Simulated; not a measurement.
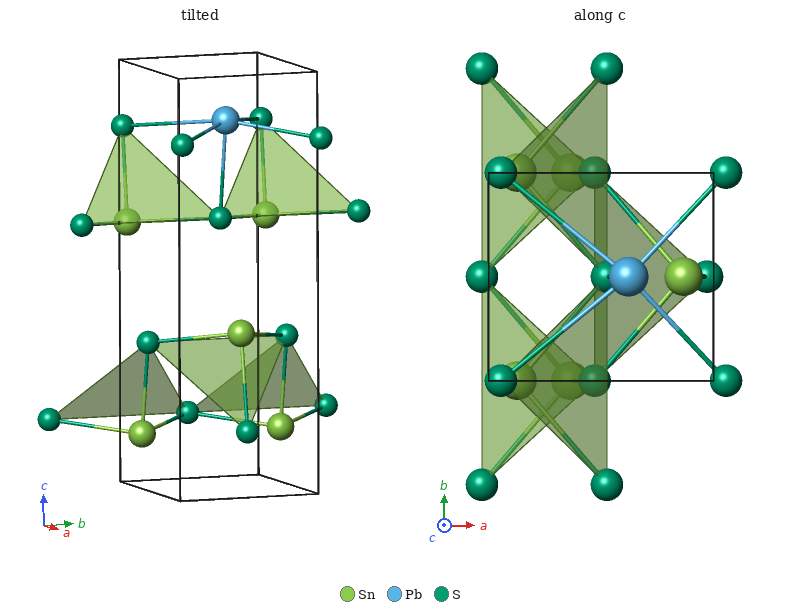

Crystal structure, polyhedral style, seen slightly off an axis and along the c axis. The lines enclose the conventional unit cell; boundary atoms appear with their images. Some neighbours outside the box are added.

Sn3PbS4, space group Pm (No. 6), a = 4.407 Å, b = 4.075 Å, c = 11.621 Å, α = 90.00°, β = 90.55°, γ = 90.00°. Its origin is a structure type filled with these elements by a generator (whether the compound takes this form wasn't checked). Earlier steps of the study, as a rule a relaxation of our own, may have changed the cell and positions, so they can lie some per cent off the listed ones. A calculation with the program used it as input.

This one geometry was computed with an electronic-structure code (DFT, plane waves, PAW) at three levels of theory: PBE with spin-orbit coupling, PBE and r2SCAN.

Q: How does the band gap change with the level of theory?

A: PBE with spin-orbit coupling: a gap of 0.73 eV, indirect; PBE: a gap of 0.88 eV, indirect; r2SCAN: a gap of 1.09 eV, indirect.

Q: Collect the results in a table.

A:
| level | cutoff (eV) | k-mesh of the run's cell | gap (eV) | pressure (GPa) |
| --- | --- | --- | --- | --- |
| PBE with spin-orbit coupling | 420 | 6×8×4 | 0.73 | -0.1 |
| PBE | 420 | 6×8×4 | 0.88 | 0.0 |
| r2SCAN | 500 | 6×8×4 | 1.09 | -1.2 |

Gaps are taken on the k-mesh, the band path or extra points of each run.

Wall times with 8 atoms in the input: PBE single point, 70 s; r2SCAN single point, 99 s; PBE single point with spin-orbit coupling, 2.3 min. They ran on 4 threads of Intel Xeon Platinum 8581C (Emerald Rapids). Launch command: `dft run input.yaml --threads 4 --pin off --max-ram 8192MiB --backend cpu --events-out ev --progress --plain --runs-dir out`. Each time covers all that its run computed. The hosts were shared with other jobs. The program was a development build.
